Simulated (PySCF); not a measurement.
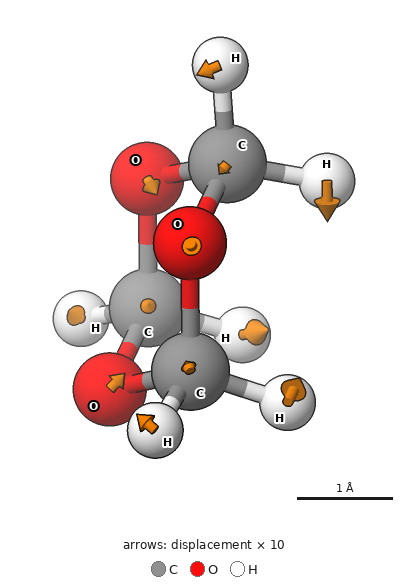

A relaxation of C₃H₆O₃. The starting structure is drawn; orange arrows show the displacements, magnified 10 times. The two geometries are superimposed by the best rigid fit.

Style: ball-and-stick. Shown from a free direction.

The start comes from MMFF94s.

Computed with PBE0-D3(BJ)/def2-SVP geometry optimisation, gas phase in PySCF 2.14.0, density-fitted response routines. 

Atoms of which element are displaced furthest, and by how much?

Hydrogen: up to 0.047 Å, against 0.024 Å for oxygen.

What happened in the run?

The atom that moves furthest after the best rigid fit is an H atom (0.047 Å). Largest moves by element: H 0.047 Å, O 0.024 Å, C 0.015 Å. Some distances before and after: C–O 1.416 → 1.394 Å, C–H 1.098 → 1.116 Å. Bond angles that change, for instance: H–C–H 107.5° → 110.0°. The energy falls by 2.08 kcal/mol in 3 geometry steps. The largest force component goes from 1 to 0.014 eV/Å.

The PBE0-D3(BJ)/def2-SVP geometry optimisation behind this (12 atoms in its input) needed 18 s of wall time on one thread (processor not recorded).
